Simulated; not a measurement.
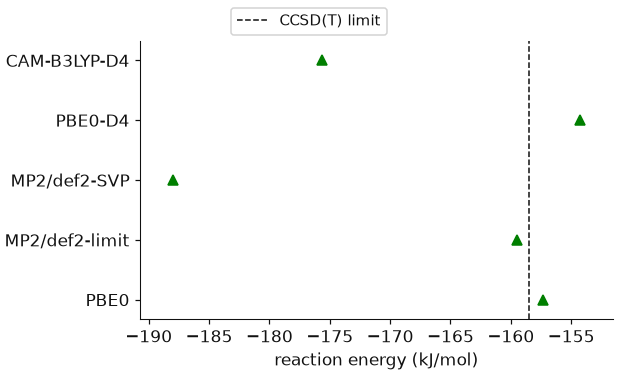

Electronic reaction energy of AlBN₂H₆ (N[B](N)[AlH2]) + HF (F) → BN₂H₄F (NB(N)F) + AlH₃ ([AlH3]) (SMILES in brackets) at several levels (functionals in def2-TZVPP unless a basis is named), isolated molecules at PBE0-D4 triple-zeta geometries, minima by their frequencies, no zero-point or thermal terms. The line is frozen-core CCSD(T) at the basis limit (MP2 extrapolated from triple and quadruple zeta, plus CCSD(T) less MP2 in a smaller set). No dispersion term is added to PBE0. The distance of MP2/def2-SVP to the limit includes basis error.

What range do the values span, the line included?

From −188.0 kJ/mol (MP2/def2-SVP) to −154.3 kJ/mol (PBE0-D4).

Which level comes closest to the line (CCSD(T) limit), and which misses most?

Closest MP2/def2-limit (−159.5 kJ/mol), against −158.5 kJ/mol; farthest MP2/def2-SVP (−188.0 kJ/mol).
